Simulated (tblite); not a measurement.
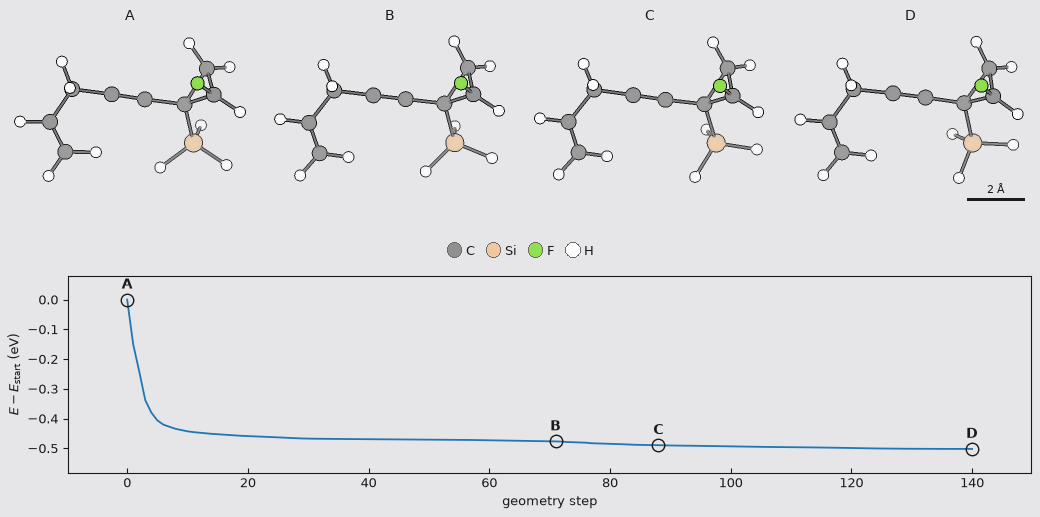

Frames of a relaxation of C$_{8}$H$_{11}$FSi, marked on the history of the run. The picture is a ball-and-stick view, seen at a tilt.

Theory: tblite, GFN2-xTB geometry optimisation, gas phase. 

Q: What happens along the run?

A: The atom that moves furthest after the best rigid fit is an H atom (1.08 Å). Largest moves by element: H 1.08 Å, F 0.18 Å, C 0.14 Å, Si 0.03 Å. Some distances before and after: C–C 1.476 → 1.429 Å, C–Si 1.852 → 1.895 Å, C–C 1.466 → 1.503 Å, C–H 1.114 → 1.078 Å. Bond angles that change, for instance: F–C–H 119.2° → 109.6°, C–C–F 112.5° → 119.1°, C–C–H 114.7° → 108.9°. Among other motions, torsion angles change about C–Si by about 50°. After 140 geometry steps the energy has fallen by 0.502 eV. From step 0 to 71: H atoms move most (0.37 Å), energy −0.477 eV. From step 71 to 88: an H atom moves most (0.45 Å), energy −0.013 eV. From step 88 to 140: an H atom moves most (0.54 Å), energy −0.013 eV.

| step | E − E(0), eV |
| --- | --- |
| 0 | 0.0000 |
| 1 | -0.1506 |
| 2 | -0.2416 |
| 3 | -0.3380 |
| 4 | -0.3796 |
| 5 | -0.4060 |
| 6 | -0.4204 |
| 7 | -0.4272 |
| 8 | -0.4343 |
| 9 | -0.4387 |
| 10 | -0.4428 |
| 17 | -0.4552 |
| 24 | -0.4622 |
| 31 | -0.4676 |
| 37 | -0.4688 |
| 44 | -0.4698 |
| 51 | -0.4707 |
| 58 | -0.4722 |
| 65 | -0.4743 |
| 72 | -0.4774 |
| 78 | -0.4835 |
| 85 | -0.4885 |
| 92 | -0.4908 |
| 99 | -0.4932 |
| 106 | -0.4953 |
| 113 | -0.4967 |
| 119 | -0.4984 |
| 126 | -0.5008 |
| 133 | -0.5017 |
| 140 | -0.5020 |

Timing: the GFN2-xTB geometry optimisation behind this (21 atoms in its input) took 2.2 s (wall time) on one thread of Arm Neoverse N1, with a peak memory of 0.18 GiB. The host was shared with other jobs.
